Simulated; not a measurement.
# Bands of GaSe along high-symmetry lines

A single layer of GaSe with a hexagonal cell, 4.8 Å from its lowest to its highest nuclei; a = 3.817 Å in the plane. The plot shows bands computed with PBE and spin–orbit coupling (a plane-wave cutoff of 420 eV and 9 × 9 × 1 k-points). Dots are the computed points. Zero is the top of the valence band.

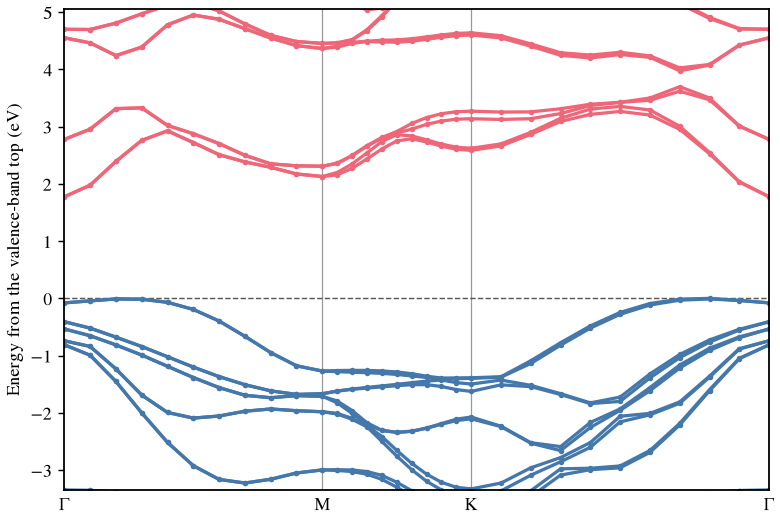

On the lines shown, the highest filled state is between Γ and K (about 20 % of the way from Γ), the lowest empty one at Γ. That makes an indirect gap of 1.78 eV. Vertical transitions start at 1.85 eV, at Γ. Another maximum, between Γ and M (about 20 % of the way from Γ), lies only 10 meV lower. PBE as a rule gives too small a gap, so the measured one is probably larger.

```
point  highest filled (eV)  lowest empty (eV)  difference (eV)
    Γ                −0.08               1.78             1.85
    M                −1.27               2.13             3.40
    K                −1.39               2.59             3.97
```

The run (SCF and bands, PBE, spin-orbit, GaSe, 4 atoms, k-mesh 9×9×1, cutoff 420 eV) took 14 s on 1 × NVIDIA H100 80GB HBM3 (shared by up to 6 runs) with 3 threads of AMD EPYC 7R13 (Zen 3), shared host.
